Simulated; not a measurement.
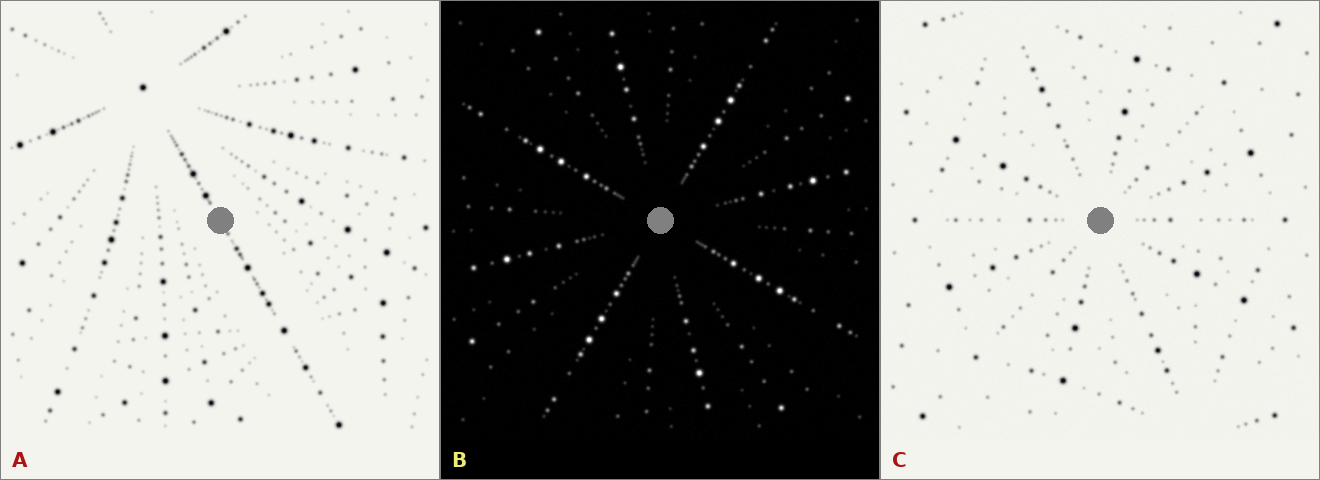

Simulated back-reflection Laue patterns (white X-rays, 0.45 to 2.2 Å, flat plate covering ±45° about the beam, kinematic intensities, seen from the source). Crystal: Ac2SeO2, space group I4/mmm (No. 139), a = 4.099 Å, c = 13.060 Å. Structure: the geometry relaxed at fixed volume with the program, DFT PBEsol, scalar-relativistic, plane waves, PAW; the starting structure was generated, so it need not be a known form of this composition.

```
Ac O Se
1.0
     4.09897    0.00000    0.00000
     0.00000    4.09897    0.00000
     0.00000    0.00000   13.05971
Ac O Se
4 4 2
Direct
  0.00000 0.00000 0.35018
  0.50000 0.50000 0.14982
  0.50000 0.50000 0.85018
  0.00000 0.00000 0.64982
  0.00000 0.50000 0.25000
  0.50000 0.00000 0.25000
  0.50000 0.00000 0.75000
  0.00000 0.50000 0.75000
  0.00000 0.00000 0.00000
  0.50000 0.50000 0.50000
```

Question: The directions [001], [101], [110] point towards the source, in some order. Which is which?

Answer: A: [101], symmetry m (one mirror line). B: [001], symmetry 4mm (a fourfold axis with mirror lines). C: [110], symmetry 2mm (a twofold axis with two mirror lines). The Laue class is 4/mmm.

The PBEsol fixed-volume relaxation behind this (5 atoms in its input) took 2.1 min (wall time) on 4 threads (processor not recorded). The program was a development build.
